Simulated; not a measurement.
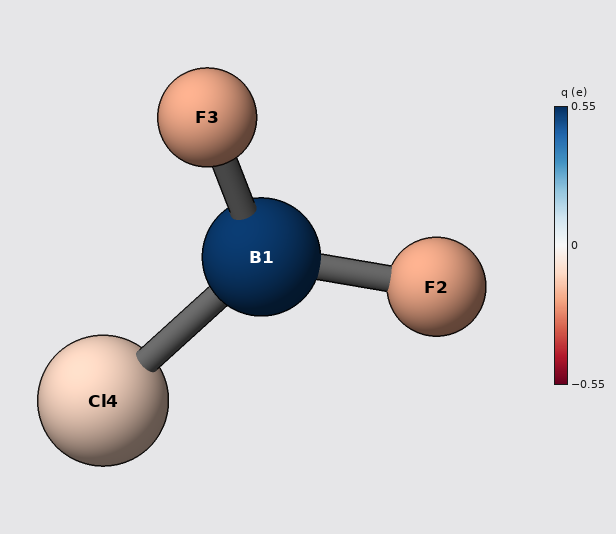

Atoms are coloured by their Mulliken charges. Computed geometry: PBE0-D4/def2-TZVP optimisation. Level of theory: RKS PBE0-D4/def2-TZVP.

Give the Mulliken charges atom by atom.

```tsv
atom	value (e)
B1	0.53
F2	−0.21
F3	−0.21
Cl4	−0.11
```

Mulliken values depend strongly on the basis set and can even reverse the polarity of a bond.

The PBE0-D4/def2-TZVP relaxation behind this (4 atoms in its input) needed 1.8 s of wall time on 8 threads of Arm Neoverse V2. The host was shared, so the time is rough. The program was a development build.
